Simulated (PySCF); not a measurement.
# NMR shielding calculation of C5H9NOSi

System: C5H9NOSi.
Method: GIAO PBE0/pcSseg-1 NMR shielding, non-relativistic, gas phase (PySCF 2.14.0).

The geometry comes from this level: GFN2-xTB. It belongs to a series of runs on one base structure; here: H on C replaced by CN. Figures and captions count atoms from 1; the log counts them from 0 in places.

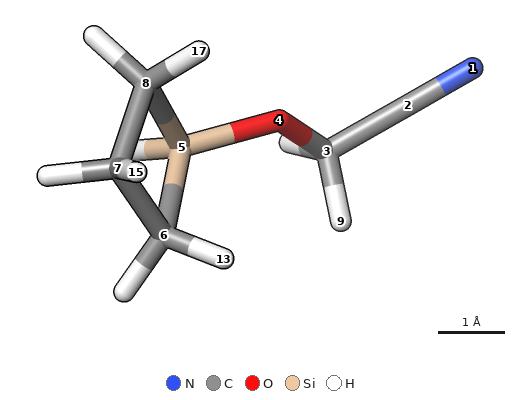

Figure 1. The input geometry (stick view, seen at a tilt; atoms are numbered from 1 in the order of the input).

Input:
```
{"job": {"kind": "nmr", "xc": "PBE0", "basis": "pcSseg-1"}, "charge": 0, "multiplicity": 1}
N      4.382070     0.704123     1.408397
C      3.561635     0.556039     0.628203
C      2.511755     0.366259    -0.353341
O      1.261079     0.459430     0.257875
Si    -0.202613     0.427977    -0.449700
C     -1.173097    -1.208934    -0.589223
C     -2.312199    -0.589169     0.245960
C     -1.587645     0.641156     0.824617
H      2.646068    -0.620583    -0.818321
H      2.618702     1.134122    -1.132352
H     -0.209348     1.258366    -1.657725
H     -1.491259    -1.570935    -1.563462
H     -0.711899    -2.043986    -0.063140
H     -3.130854    -0.276864    -0.400207
H     -2.714252    -1.259610     1.003842
H     -2.178265     1.551508     0.794276
H     -1.276877     0.483132     1.854389
```

The first line tells a small driver script what to run in PySCF; the rest is the geometry in Å.

Machine: 1 CPU thread, shared host.

Command:
```bash
OMP_NUM_THREADS=1 python <driver script> task.json out
```

Output:
```
coarse grid: 14784 points
cycle   1  E = -614.6575235661  dE =  1.125e+00  |g| = 8.081e-01  |ddm| = 3.779e+00
cycle   2  E = -614.4109264990  dE =  2.466e-01  |g| = 1.362e+00  |ddm| = 1.774e+00
cycle   3  E = -614.7841388746  dE = -3.732e-01  |g| = 2.324e-01  |ddm| = 1.183e+00
cycle   4  E = -614.7943893121  dE = -1.025e-02  |g| = 8.109e-02  |ddm| = 1.899e-01
cycle   5  E = -614.7956450974  dE = -1.256e-03  |g| = 2.362e-02  |ddm| = 7.285e-02
cycle   6  E = -614.7957598103  dE = -1.147e-04  |g| = 5.445e-03  |ddm| = 2.381e-02
cycle   7  E = -614.7957665694  dE = -6.759e-06  |g| = 1.100e-03  |ddm| = 5.723e-03
final grid: 138520 points
cycle   8  E = -614.8534183567  dE = -2.385e-05  |g| = 1.164e-02  |ddm| = 2.400e-02
cycle   9  E = -614.8533861449  dE =  3.221e-05  |g| = 1.726e-02  |ddm| = 2.157e-02
cycle  10  E = -614.8534461602  dE = -6.002e-05  |g| = 1.648e-03  |ddm| = 1.374e-02
cycle  11  E = -614.8534466989  dE = -5.387e-07  |g| = 5.322e-04  |ddm| = 1.568e-03
cycle  12  E = -614.8534467491  dE = -5.028e-08  |g| = 2.278e-04  |ddm| = 4.750e-04
cycle  13  E = -614.8534467594  dE = -1.026e-08  |g| = 4.654e-05  |ddm| = 1.740e-04
cycle  14  E = -614.8534467599  dE = -4.616e-10  |g| = 1.196e-05  |ddm| = 4.236e-05
```

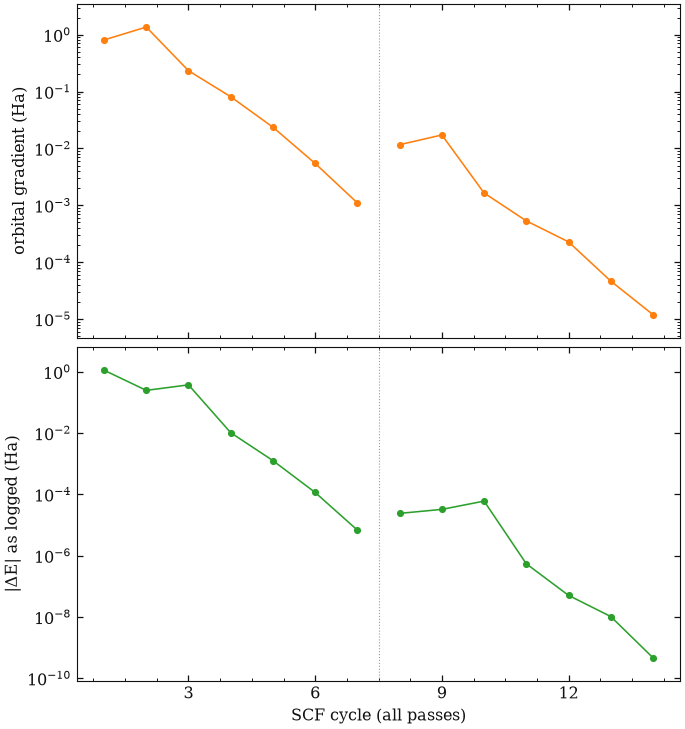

Figure 2. Convergence of the self-consistent field: orbital gradient and size of the energy change against the SCF cycle. The dotted line marks the change from a coarse to the final integration grid. The first 7 cycles use a coarse grid, the final grid takes over at cycle 8, and the field converges after 14 cycles in all.

```
converged SCF energy = -614.8534467599

GIAO shielding tensors (ppm)
atom      isotropic    diamagn.    paramagn.     s11        s22        s33       span
  0 N      -41.600     338.903    -380.502   -211.084   -195.860    282.145    493.229
  1 C       66.085     258.148    -192.063    -49.513    -46.545    294.314    343.828
  2 C      135.470     238.423    -102.954    111.659    117.287    177.462     65.803
  3 O      299.460     401.406    -101.945    261.091    300.873    336.418     75.327
  4 Si     342.174     880.278    -538.104    305.510    321.613    399.399     93.889
  5 C      163.042     256.104     -93.062    130.009    174.684    184.434     54.425
  6 C      171.797     251.990     -80.193    162.868    170.650    181.873     19.005
  7 C      164.961     256.002     -91.042    129.678    174.433    190.771     61.093
  8 H       27.181      26.073       1.108     22.085     27.336     32.121     10.036
  9 H       27.312      24.688       2.624     22.422     27.293     32.221      9.798
 10 H       26.241      29.721      -3.479     22.536     25.406     30.782      8.246
 11 H       30.244      31.551      -1.307     25.650     28.127     36.956     11.306
 12 H       29.899      32.938      -3.039     26.586     28.362     34.749      8.163
 13 H       29.970      30.825      -0.854     25.885     28.214     35.811      9.927
 14 H       29.683      30.374      -0.691     25.230     27.151     36.668     11.438
 15 H       30.106      31.436      -1.330     25.576     27.920     36.822     11.246
 16 H       29.742      33.002      -3.260     26.396     28.113     34.717      8.320
```

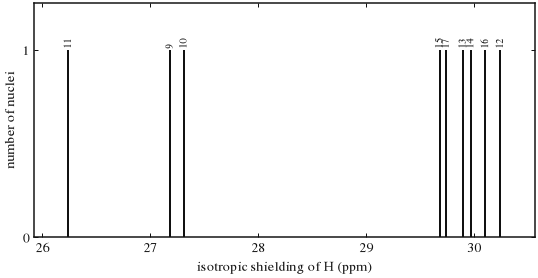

Figure 3. Isotropic shieldings of the hydrogen nuclei in this fixed geometry, labelled by atom number; shielding grows to the right, so chemical shift grows to the left. The least shielded is H11 (26.2 ppm), the most shielded H12 (30.2 ppm).

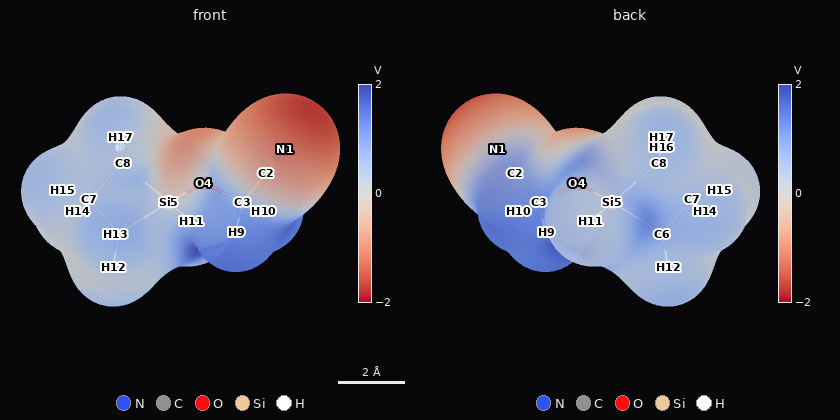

Figure 4. The molecular electrostatic potential painted on the density surface at 0.002 e/bohr³, seen at a tilt and from behind; the colour scale runs from red (negative) to blue (positive). Its dipole moment is 4.05 D.

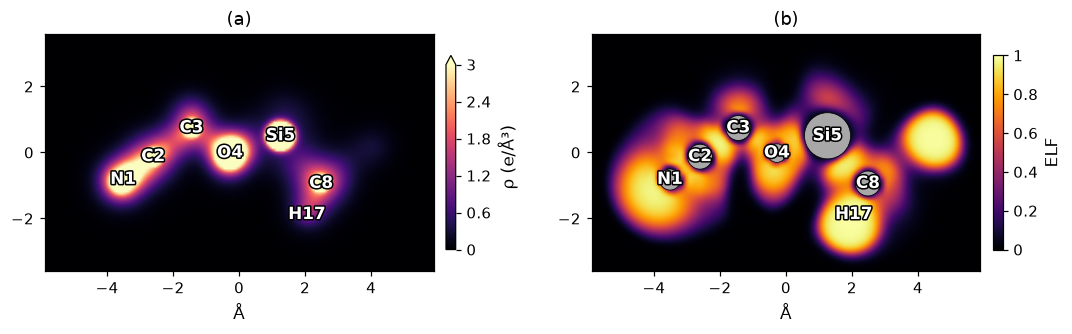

Figure 5. (a) total electron density; (b) electron localisation function on the plane of atoms C2, C3 and O4. Grey discs, where drawn, cover atomic cores. Atoms in the plane: N, C, O, Si and H. C–N (1.14 Å): ρ at the midpoint is about 3.6 e/Å³; the ELF peaks at about 0.85 between the atoms; a double or triple bond. C–O (1.40 Å): ρ is about 2.1 e/Å³ halfway, with its minimum of 1.8 e/Å³ about 0.5 Å from C; the ELF peaks at about 0.90 between the atoms, which marks a polar covalent bond. C–C (1.45 Å): ρ at the midpoint is about 1.9 e/Å³; the ELF peaks at about 0.95 between the atoms, which marks a covalent bond. C–Si (1.89 Å): ρ at the midpoint is about 0.93 e/Å³; the ELF peaks at about 0.95 between the atoms (a shared electron pair).

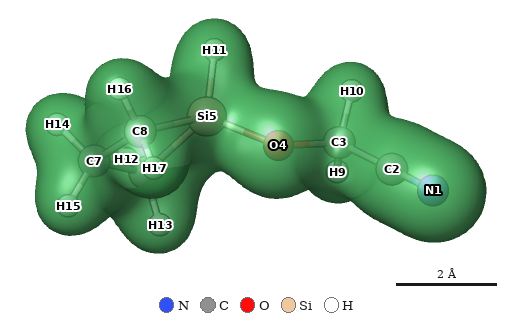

Figure 6. Isosurface of the total electron density at 0.2 e/Å³ (green), seen from the side. At this value the surface is in one piece. On the grid the lowest density along these lines, outside the cores, is 3.4 e/Å³ (C–N, 1.14 Å), 1.8 e/Å³ (C–O, 1.40 Å), 1.8 e/Å³ (C–C, 1.45 Å) and 0.97 e/Å³ (Si–O, 1.63 Å).

Results in brief:

```csv
quantity,value
outcome,converged
total energy,−614.853447 hartree
HOMO,−7.97 eV
LUMO,−0.11 eV
dipole moment,4.05 D
"isotropic shielding, N",−41.6 ppm
"isotropic shielding, C",66.1 to 171.8 ppm
"isotropic shielding, O",299.5 ppm
"isotropic shielding, Si",342.2 ppm
"isotropic shielding, H",26.2 to 30.2 ppm
wall time,60 s
peak memory,0.83 GiB
```

Hardware: one thread of Arm Neoverse N1. The machine was shared with other jobs.
